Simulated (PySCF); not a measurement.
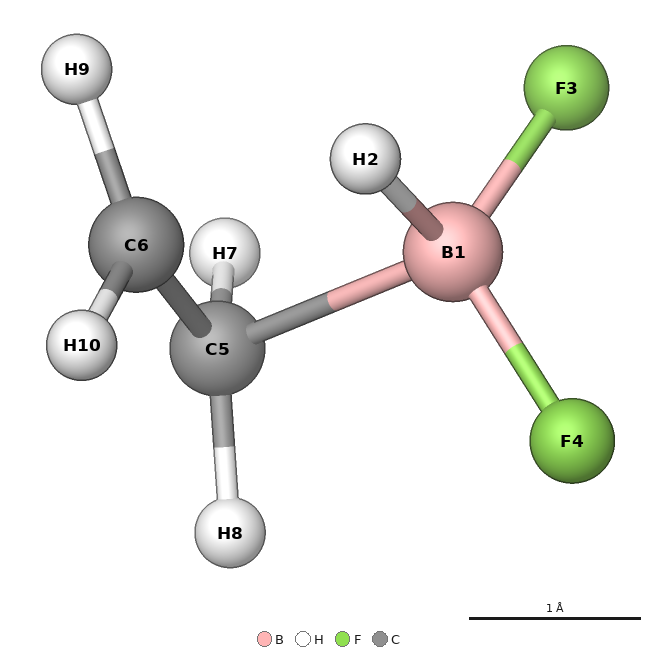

The view is orthographic, and the bar gives the scale. The computed structure is the end point of a PBE0-D4/def2-TZVP saddle-point search.

Reconstruct the coordinates (Å) as seen: x to the right, y up, z towards the viewer, origin at the mean of the atomic positions.

```xyz
10
C2H5BF2
B    0.94   0.12   0.20
H    0.43   0.67   1.23
F    1.60   1.09  -0.51
F    1.64  -0.98   0.60
C   -0.44  -0.44  -0.81
C   -0.91   0.17   0.34
H   -0.40   0.12  -1.73
H   -0.36  -1.52  -0.86
H   -1.26   1.19   0.33
H   -1.23  -0.42   1.20
```

Time and hardware: a run of the calculation behind this (10 atoms in its input) needed 63 s of wall time on 4 threads of Arm Neoverse V1. The host was shared with other jobs.
